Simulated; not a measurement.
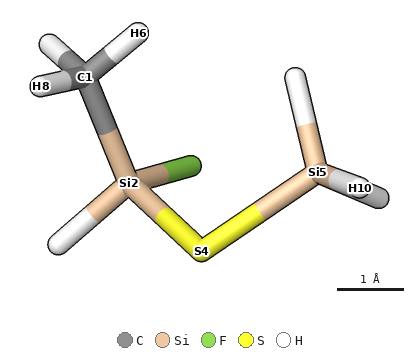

Figure 1. The input geometry (stick view, seen at a tilt; atoms are numbered from 1 in the order of the input). Bond lengths as drawn: C–H 1.09 Å, C–Si 1.85 Å, F–Si 1.60 Å, H–Si 1.48 to 1.49 Å and S–Si 2.13 to 2.14 Å.

## Single-point calculation of CH$_{7}$FSSi$_{2}$

System: CH$_{7}$FSSi$_{2}$, SMILES C[SiH](F)S[SiH3].
Method: RKS LC-wPBE/def2-TZVPD.

The geometry comes from this level: PBE0-D4/def2-TZVP.

**The input**
```yaml
crystal:
  periodic: [false, false, false]
  atoms:
    - {symbol: C, position_ang: [-1.661827, -0.545401, 0.626800]}
    - {symbol: Si, position_ang: [-0.085849, 0.168650, 1.280591]}
    - {symbol: F, position_ang: [0.968274, -1.027432, 1.448141]}
    - {symbol: S, position_ang: [0.752020, 1.668036, 0.024941]}
    - {symbol: Si, position_ang: [1.465323, 0.433339, -1.573117]}
    - {symbol: H, position_ang: [-1.518176, -0.991726, -0.358983]}
    - {symbol: H, position_ang: [-2.035574, -1.317082, 1.304887]}
    - {symbol: H, position_ang: [-2.418343, 0.238228, 0.542366]}
    - {symbol: H, position_ang: [-0.265604, 0.812013, 2.602512]}
    - {symbol: H, position_ang: [1.588169, 1.319286, -2.755557]}
    - {symbol: H, position_ang: [0.502285, -0.659538, -1.862434]}
    - {symbol: H, position_ang: [2.786303, -0.153473, -1.246146]}
basis:
  gaussian: {orbitals: def2-TZVPD, fitting: {mean_field: cc-pVTZ-jkfit}}
hamiltonian: {xc: {name: LC-wPBE}}
kpoints: {mp_grid: {grid: [2, 2, 2]}}
output: {forces: true}
```

Machine: 4 threads of Arm Neoverse V2, 23 GiB of memory available, shared host.

Launch command:
```bash
dft run in.yaml --threads 4 --pin off --events-out ev --progress --plain --max-ram 10444MiB
```

**Output**
```
Error: invalid value for `basis.gaussian`: such a run doesn't read kpoints; remove what it names
```

**Outcome**

- outcome: refused by the program

The input was spoiled on purpose: key. The program refused the input: “invalid value for `basis.gaussian`: such a run doesn't read kpoints; remove what it names”

Time and hardware: the run behind this (12 atoms in its input) lasted 0.05 s of wall time on 4 threads of Arm Neoverse V2. The machine was shared, so the time is rough. The program was a development build.
